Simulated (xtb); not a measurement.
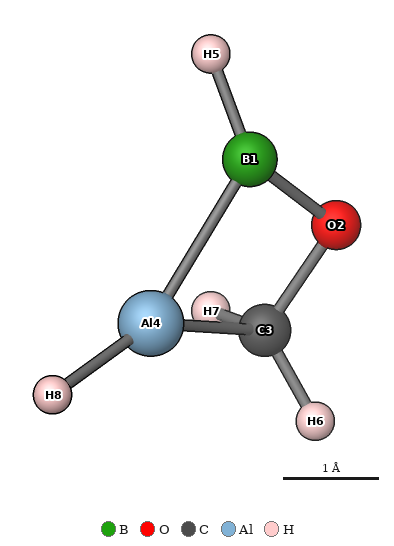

*The starting structure (ball-and-stick view, seen at a tilt; atoms are numbered from 1 in the order of the input). Sticks mark near contacts.*

Bond lengths as drawn: Al–B 2.04 Å, Al–C 1.96 Å, Al–H 1.55 Å, B–H 1.18 Å, B–O 1.47 Å, C–H 1.10 to 1.11 Å and C–O 1.38 Å.

**CH4AlBO: molecular dynamics (part 1 of 3)**

CH4AlBO, computed with GFN2-xTB (xtb 6.7.1).

The geometry comes from this level: RDKit embedding + MMFF94.

The input:
```python
from pathlib import Path
import subprocess as sp
from rdkit import Chem
from rdkit.Chem import AllChem

smiles = "[BH]1O[CH2][AlH]1"
mol = Chem.AddHs(Chem.MolFromSmiles(smiles))
params = AllChem.ETKDGv3()
params.randomSeed = 650
AllChem.EmbedMolecule(mol, params)
AllChem.MMFFOptimizeMolecule(mol)
Path("mol.xyz").write_text(Chem.MolToXYZBlock(mol))

cmd = ["xtb", "mol.xyz", "--omd", "--input", "xtb.inp", "-P", "1"]
with open("xtb.out", "w") as log:
    sp.run(cmd, stdout=log, stderr=sp.DEVNULL)
print(open("xtb.out").read())
```

File xtb.inp:
```
$md
   temp=700
   time=1
   step=1
   dump=100
   hmass=1
   shake=0
$end
```

File mol.xyz:
```
8

B     -0.678598    1.158686   -0.316839
O     -1.204899   -0.181752   -0.604595
C     -0.251102   -0.980773   -0.003990
Al     1.167491    0.373457    0.032689
H     -1.196544    2.081409    0.214185
H      0.048036   -1.887098   -0.545183
H     -0.568439   -1.226858    1.027557
H      2.684057    0.662929    0.196176
```

Command:
```bash
python run_xtb.py
```

Output:
```
* xtb version 6.7.1
   ID    Z sym.   atoms
    1    5 B      1
    2    8 O      2
    3    6 C      3
    4   13 Al     4
    5    1 H      5-8

           -------------------------------------------------
          |                Calculation Setup                |
           -------------------------------------------------

          program call               : xtb mol.xyz --omd --input xtb.inp -P 1
          coordinate file            : mol.xyz
          omp threads                :                     1

           -------------------------------------------------
          |                 G F N 2 - x T B                 |
           -------------------------------------------------

      * Hamiltonian:
        H0-scaling (s, p, d)           1.850000    2.230000    2.230000
        zeta-weighting                 0.500000
      * Dispersion:
        s8                             2.700000
        a1                             0.520000
        a2                             5.000000
        s9                             5.000000
      * Repulsion:
        kExp                           1.500000    1.000000
        rExp                           1.000000
      * Coulomb:
        alpha                          2.000000
        third order                    shell-resolved
        anisotropic                    true
        a3                             3.000000
        a5                             4.000000
        cn-shift                       1.200000
        cn-exp                         4.000000
        max-rad                        5.000000

          ...................................................
          :                      SETUP                      :
          :.................................................:
          :  # basis functions                  26          :
          :  # atomic orbitals                  25          :
          :  # shells                           13          :
          :  # electrons                        20          :
          :  max. iterations                   250          :
          :  Hamiltonian                  GFN2-xTB          :
          :  restarted?                      false          :
          :  GBSA solvation                  false          :
          :  PC potential                    false          :
          :  electronic temp.          300.0000000     K    :
          :  accuracy                    1.0000000          :
          :  -> integral cutoff          0.2500000E+02      :
          :  -> integral neglect         0.1000000E-07      :
          :  -> SCF convergence          0.1000000E-05 Eh   :
          :  -> wf. convergence          0.1000000E-03 e    :
          :  Broyden damping             0.4000000          :
          :  net charge                          0          :
          :  unpaired electrons                  0          :
          ...................................................

 iter      E             dE          RMSdq      gap      omega  full diag
   1    -10.2293371 -0.102293E+02  0.163E+01    1.77       0.0  T
   2    -10.1060559  0.123281E+00  0.130E+01    1.06       1.0  T
   3    -10.2951768 -0.189121E+00  0.797E+00    2.13       1.0  T
   4    -10.5287793 -0.233603E+00  0.458E+00    1.86       1.0  T
   5    -10.5323930 -0.361372E-02  0.179E+00    1.96       1.0  T
   6    -10.5371073 -0.471430E-02  0.138E+00    2.13       1.0  T
   7    -10.5413850 -0.427766E-02  0.520E-01    2.11       1.0  T
   8    -10.5423780 -0.993026E-03  0.317E-01    2.07       1.0  T
   9    -10.5424536 -0.755279E-04  0.115E-01    2.06       1.0  T
  10    -10.5424582 -0.461044E-05  0.349E-02    2.06       1.0  T
  11    -10.5424583 -0.139353E-06  0.182E-02    2.06       1.9  T
  12    -10.5424585 -0.203493E-06  0.125E-02    2.06       2.8  T
  13    -10.5424589 -0.427881E-06  0.262E-03    2.06      13.5  T
  14    -10.5424589  0.504620E-09  0.237E-03    2.06      14.9  T
  15    -10.5424589 -0.732867E-08  0.785E-04    2.06      45.1  T
  16    -10.5424589 -0.541585E-09  0.158E-04    2.06     223.5  T

   *** convergence criteria satisfied after 16 iterations ***

         #    Occupation            Energy/Eh            Energy/eV
      -------------------------------------------------------------
         1        2.0000           -0.6793338             -18.4856
       ...           ...                  ...                  ...
         4        2.0000           -0.5261156             -14.3163
         5        2.0000           -0.5196581             -14.1406
         6        2.0000           -0.4758654             -12.9490
         7        2.0000           -0.4623603             -12.5815
         8        2.0000           -0.4232598             -11.5175
         9        2.0000           -0.3779270             -10.2839
        10        2.0000           -0.3427799              -9.3275 (HOMO)
        11                         -0.2669798              -7.2649 (LUMO)
        12                         -0.2294689              -6.2442
        13                         -0.2102400              -5.7209
        14                         -0.1855172              -5.0482
        15                         -0.1234923              -3.3604
       ...                                ...                  ...
        25                          1.3594253              36.9918
      -------------------------------------------------------------
                  HL-Gap            0.0758001 Eh            2.0626 eV
             Fermi-level           -0.3048798 Eh           -8.2962 eV

 SCC (total)                   0 d,  0 h,  0 min,  0.004 sec
 SCC setup                      ...        0 min,  0.000 sec (  1.289%)
 Dispersion                     ...        0 min,  0.000 sec (  0.598%)
 classical contributions        ...        0 min,  0.000 sec (  0.140%)
 integral evaluation            ...        0 min,  0.000 sec ( 11.340%)
 iterations                     ...        0 min,  0.003 sec ( 64.582%)
 molecular gradient             ...        0 min,  0.001 sec ( 20.433%)
 printout                       ...        0 min,  0.000 sec (  1.327%)

         :::::::::::::::::::::::::::::::::::::::::::::::::::::
         ::                     SUMMARY                     ::
         :::::::::::::::::::::::::::::::::::::::::::::::::::::
         :: total energy             -10.460787825794 Eh    ::
         :: gradient norm              0.091214588833 Eh/a0 ::
         :: HOMO-LUMO gap              2.062624979943 eV    ::
         ::.................................................::
         :: SCC energy               -10.542457472464 Eh    ::
         :: -> isotropic ES            0.048164385870 Eh    ::
         :: -> anisotropic ES          0.007334724871 Eh    ::
         :: -> anisotropic XC         -0.005529941357 Eh    ::
         :: -> dispersion             -0.003449159044 Eh    ::
         :: repulsion energy           0.081669646670 Eh    ::
         :: add. restraining           0.000000000000 Eh    ::
         :: total charge              -0.000000000000 e     ::
         :::::::::::::::::::::::::::::::::::::::::::::::::::::

      -----------------------------------------------------------
     |                   =====================                   |
     |                        A N C O P T                        |
     |                   =====================                   |
     |               Approximate Normal Coordinate               |
     |                Rational Function Optimizer                |
      -----------------------------------------------------------

          ...................................................
          :                      SETUP                      :
          :.................................................:
          :   optimization level             loose          :
          :   max. optcycles                   200          :
          :   ANC micro-cycles                  20          :
          :   degrees of freedom                18          :
          :.................................................:
          :   RF solver                   davidson          :
          :   write xtbopt.log                true          :
          :   linear?                        false          :
          :   energy convergence         0.5000000E-04 Eh   :
          :   grad. convergence          0.4000000E-02 Eh/α :
          :   maximum RF displ.          1.0000000          :
          :   Hlow (freq-cutoff)         0.1000000E-01      :
          :   Hmax (freq-cutoff)         5.0000000          :
          :   S6 in model hess.         20.0000000          :
          ...................................................

generating ANC from exact Hessian ...
Using Lindh-Hessian (1995)
 Shifting diagonal of input Hessian by    8.8846371764180181E-003
 Lowest  eigenvalues of input Hessian
    0.000000    0.000000    0.000000    0.000000    0.000000    0.000000
    0.010000    0.017350    0.018261    0.039255    0.042734    0.069077
    0.082856    0.104740    0.150492    0.162406    0.200232    0.298895
 Highest eigenvalues
    0.517180    0.629360    0.840164    1.072502    1.130177    1.457682

........................................................................
.............................. CYCLE    1 ..............................
........................................................................

 iter      E             dE          RMSdq      gap      omega  full diag
   1    -10.5424589 -0.105425E+02  0.682E-05    2.06       0.0  T
   2    -10.5424589  0.722977E-12  0.405E-05    2.06     872.2  T
   3    -10.5424589 -0.129674E-11  0.426E-05    2.06     829.8  T
     SCC iter.                  ...        0 min,  0.001 sec
     gradient                   ...        0 min,  0.001 sec
 * total energy  :   -10.4607878 Eh     change       -0.1673861E-10 Eh
   gradient norm :     0.0912146 Eh/α   predicted     0.0000000E+00 (-100.00%)
   displ. norm   :     0.5490329 α      lambda       -0.3045106E-01
   maximum displ.:     0.4126356 α      in ANC's #4, #6, #7, ...

........................................................................
.............................. CYCLE    2 ..............................
........................................................................

 iter      E             dE          RMSdq      gap      omega  full diag
   1    -10.5572957 -0.105573E+02  0.256E+00    2.44       0.0  T
   2    -10.5591289 -0.183318E-02  0.147E+00    2.45       1.0  T
   3    -10.5591250  0.389143E-05  0.944E-01    2.43       1.0  T
   4    -10.5589577  0.167255E-03  0.416E-01    2.46       1.0  T
   5    -10.5592380 -0.280287E-03  0.868E-02    2.44       1.0  T
   6    -10.5592298  0.821376E-05  0.875E-02    2.45       1.0  T
   7    -10.5592422 -0.123826E-04  0.282E-02    2.45       1.3  T
   8    -10.5592436 -0.144013E-05  0.127E-02    2.45       2.8  T
   9    -10.5592440 -0.357480E-06  0.473E-03    2.45       7.5  T
  10    -10.5592440 -0.159865E-07  0.143E-03    2.45      24.8  T
  11    -10.5592440 -0.125852E-08  0.186E-04    2.45     189.6  T
  12    -10.5592440 -0.127915E-10  0.635E-05    2.45     556.9  T
     SCC iter.                  ...        0 min,  0.002 sec
     gradient                   ...        0 min,  0.001 sec
 * total energy  :   -10.4841232 Eh     change       -0.2333534E-01 Eh
   gradient norm :     0.0703741 Eh/α   predicted    -0.1981507E-01 ( -15.09%)
   displ. norm   :     0.6468266 α      lambda       -0.2381383E-01
   maximum displ.:     0.3686689 α      in ANC's #2, #4, #6, ...

........................................................................
.............................. CYCLE    3 ..............................
........................................................................

 iter      E             dE          RMSdq      gap      omega  full diag
   1    -10.5721211 -0.105721E+02  0.272E+00    2.90       0.0  T
   2    -10.5726653 -0.544265E-03  0.188E+00    2.90       1.0  T
   3    -10.5711998  0.146554E-02  0.878E-01    2.87       1.0  T
   4    -10.5725220 -0.132221E-02  0.347E-01    2.91       1.0  T
   5    -10.5728415 -0.319477E-03  0.979E-02    2.89       1.0  T
   6    -10.5728413  0.177377E-06  0.746E-02    2.90       1.0  T
   7    -10.5728513 -0.996064E-05  0.215E-02    2.90       1.6  T
   8    -10.5728523 -0.106609E-05  0.801E-03    2.90       4.4  T
   9    -10.5728524 -0.481502E-07  0.156E-03    2.90      22.6  T
  10    -10.5728524 -0.437502E-09  0.666E-04    2.90      53.1  T
  11    -10.5728524 -0.817010E-09  0.175E-04    2.90     202.1  T
     SCC iter.                  ...        0 min,  0.001 sec
     gradient                   ...        0 min,  0.001 sec
 * total energy  :   -10.4996109 Eh     change       -0.1548772E-01 Eh
   gradient norm :     0.0468183 Eh/α   predicted    -0.1688856E-01 (   9.04%)
   displ. norm   :     0.3818192 α      lambda       -0.6699591E-02
   maximum displ.:     0.3160567 α      in ANC's #2, #3, #4, ...

........................................................................
.............................. CYCLE    4 ..............................
........................................................................
```

The xtb run behind this (8 atoms in its input) took 2.7 s of wall time on one thread of Arm Neoverse V1. The host was shared, so the time is rough.
